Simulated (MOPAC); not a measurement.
# PM7- run of CH3FN2 (SMILES [H]/N=C(/N)F)

Aim: a geometry optimisation of CH3FN2. 

The results are computed with MOPAC 23.2.5.

6 further runs of the same task are left out: 6 set aside as unsound or not needed.

## (1) The system as given

CH3FN2: 7 atoms, total charge 0, spin state singlet. SMILES: `[H]/N=C(/N)F`. All atoms were displaced at random from a relaxed shape. The run starts from this shape.

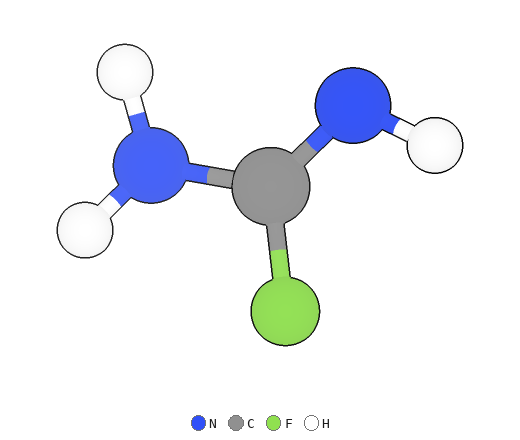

Viewed from a chosen angle; nitrogen blue, carbon grey, fluorine green, hydrogen white.

## (2) A geometry optimisation at PM7-

File calc.mop:

```
GNORM=0.02 MULLIK DISP BONDS CYCLES=300 PM7- AUX(PRECISION=9) THREADS=1
job CH3FN2

N     -0.834036 1     1.039972 1    -0.307410 1
C     -0.264259 1    -0.044568 1    -0.166144 1
N      0.787878 1    -0.311980 1     0.665416 1
F     -0.585925 1    -1.168562 1    -0.818384 1
H     -1.604173 1     0.974064 1    -0.961549 1
H      1.224776 1     0.518812 1     1.062680 1
H      1.359082 1    -1.092875 1     0.466064 1
```

Started as:

```
$ mopac calc.mop
```

calc.out:

```text
MOPAC v23.2.5
PM7- CALCULATION RESULTS
[...]
 *  GNORM      - EXIT WHEN GRADIENT NORM DROPS BELOW 0.020
[...]
           Empirical Formula: C H3 N2 F  =     7 atoms
      MOLECULAR POINT GROUP   :   C1
[...]
 CYCLE:     1 TIME:   0.004 TIME LEFT:  2.00D  GRAD.:   149.044 HEAT: -26.09156
[...]
 CYCLE:    39 TIME:   0.000 TIME LEFT:  2.00D  GRAD.:     0.029 HEAT: -33.16056
[...]
     SCF FIELD WAS ACHIEVED
[...]
                              SUM =        -33.16056 KCAL/MOL = FINAL HEAT OF FORMATION
          TOTAL ENERGY            =      -1001.20311 EV
          ELECTRONIC ENERGY       =      -2539.66439 EV
          CORE-CORE REPULSION     =       1538.46127 EV
          COSMO AREA              =         88.46 SQUARE ANGSTROMS
          COSMO VOLUME            =         69.86 CUBIC ANGSTROMS
          GRADIENT NORM           =          0.02869          =       0.01084 PER ATOM
          IONIZATION POTENTIAL    =         10.203618 EV
          HOMO LUMO ENERGIES (EV) =        -10.204  0.801
          NO. OF FILLED LEVELS    =         12
          MOLECULAR WEIGHT        =         62.0465         POINT GROUP:  C1
[...]
                             CARTESIAN COORDINATES
   1    N       -0.844142656     1.042041175    -0.328187284
   2    C       -0.247827432    -0.080833654    -0.193662862
   3    N        0.809287498    -0.294963609     0.673419094
   4    F       -0.604973585    -1.203229241    -0.832417776
   5    H       -1.667237573     1.162392442    -0.888244666
   6    H        1.206744151     0.514936697     1.119859852
   7    H        1.424021288    -1.072773166     0.539126517
           Empirical Formula: C H3 N2 F  =     7 atoms
      MOLECULAR POINT GROUP   :   C1
[...]
              NET ATOMIC CHARGES AND DIPOLE CONTRIBUTIONS
  ATOM NO.   TYPE          CHARGE      No. of ELECS.   s-Pop       p-Pop
    1          N          -0.641381        5.6414     1.72132     3.92006
    2          C           0.559035        3.4410     1.06638     2.37459
    3          N          -0.626532        5.6265     1.54177     4.08476
    4          F          -0.231113        7.2311     1.96953     5.26158
    5          H           0.305603        0.6944     0.69440
    6          H           0.322427        0.6776     0.67757
    7          H           0.311960        0.6880     0.68804
 DIPOLE           X         Y         Z       TOTAL
 POINT-CHG.     1.727    -0.308     0.627     1.862
 HYBRID         0.018    -0.602    -0.657     0.891
 SUM            1.744    -0.909    -0.030     1.967
[...]
 * JOB ENDED NORMALLY *
[...]
```

Run time: 0.1 s. Hardware: 1 thread of Arm Neoverse V2, shared host.

Steps, from the record of the run:

| step | energy from the first frame kept (eV) | largest force (eV/Å) |
| --- | --- | --- |
| 0 | 0.0000 | 4.3498 |
| 2 | -0.1936 | 1.0250 |
| 4 | -0.2851 | 0.8499 |
| 6 | -0.2967 | 0.3183 |
| 8 | -0.3026 | 0.1476 |
| 10 | -0.3052 | 0.1515 |
| 12 | -0.3057 | 0.0345 |
| 14 | -0.3061 | 0.0303 |
| 16 | -0.3062 | 0.0183 |
| 18 | -0.3063 | 0.0371 |
| 20 | -0.3064 | 0.0159 |
| 22 | -0.3065 | 0.0170 |
| 24 | -0.3065 | 0.0058 |
| 26 | -0.3065 | 0.0014 |
| 28 | -0.3065 | 0.0008 |
| 30 | -0.3065 | 0.0008 |
| 32 | -0.3065 | 0.0008 |
| 34 | -0.3065 | 0.0008 |
| 36 | -0.3065 | 0.0008 |
| 38 | -0.3065 | 0.0008 |

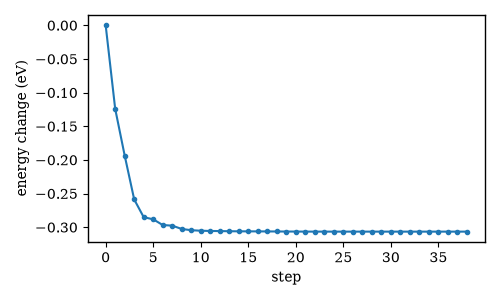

Energy along the run.

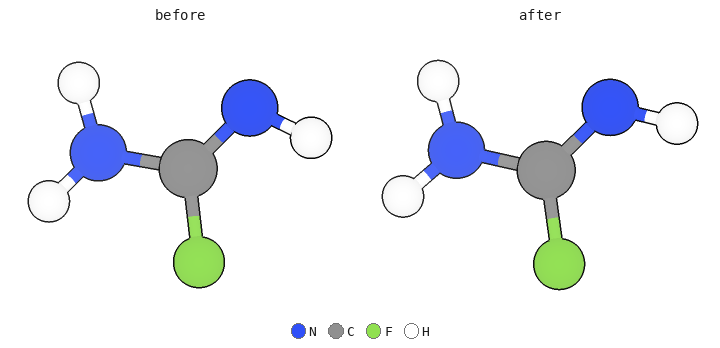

Before and after, at one scale.

After the run. Bond lengths: N1–C2 1.278 Å, C2–N3 1.384 Å, C2–F4 1.340 Å, N1–H5 1.003 Å, N3–H6 1.007 Å, N3–H7 1.000 Å. Angles: N1–C2–N3 123.9°, N1–C2–F4 124.1°, N3–C2–F4 111.9°, C2–N1–H5 123.2°, C2–N3–H6 117.1°, C2–N3–H7 120.4°, H6–N3–H7 116.3°.

## (3) Summary of results

At PM7-:

| quantity | value |
| --- | --- |
| total energy at the end | -36.79354 Eh |
| dipole moment | 1.97 D |
| HOMO energy | -10.20 eV |
| LUMO energy | 0.80 eV |
| HOMO–LUMO gap | 11.01 eV |
| heat of formation | -33.2 kcal/mol |

In words: At the final geometry: Bond lengths: N1–C2 1.278 Å, C2–N3 1.384 Å, C2–F4 1.340 Å, N1–H5 1.003 Å, N3–H6 1.007 Å, N3–H7 1.000 Å. Angles: N1–C2–N3 123.9°, N1–C2–F4 124.1°, N3–C2–F4 111.9°, C2–N1–H5 123.2°, C2–N3–H6 117.1°, C2–N3–H7 120.4°, H6–N3–H7 116.3°. The optimisation took 38 steps and changed the energy by -0.307 eV. Mulliken charges run from -0.83 on N3 to +0.67 on C2.
